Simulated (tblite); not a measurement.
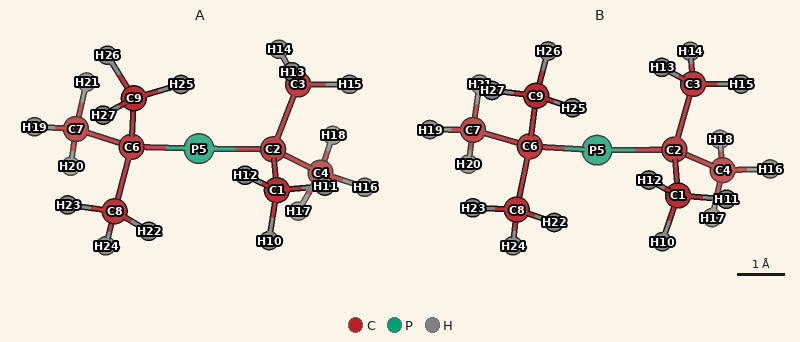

Two geometries of C₈H₁₈P (charge −1), drawn at one scale. One is the start of a relaxation, the other its converged end. The picture is a ball-and-stick view, seen face on.

Level of theory: GFN2-xTB geometry optimisation, gas phase in tblite. 

Which geometry has the lower energy?

Answer. Structure B is the relaxed one. Over 110 geometry steps the energy falls by 1.158 eV. The largest move after the best rigid fit is that of H26, 0.88 Å. By element the largest moves are H 0.88 Å, P 0.22 Å, C 0.16 Å. Among the contacts that change: C2–P5 1.781 → 1.918 Å, P5–C6 1.788 → 1.918 Å, C8–H24 1.131 → 1.088 Å, C1–H10 1.122 → 1.088 Å. Among the angles between lasting bonds that change: C2–P5–C6 116.1° → 107.7°, H26–C9–H27 101.8° → 108.6°, H13–C3–H14 114.5° → 108.2°. Groups turn about C6–C9 by about 45°, C2–C3 by about 30°, C2–C4 by about 20°. The run took 1.1 s on 1 thread of Arm Neoverse V1 (shared host).
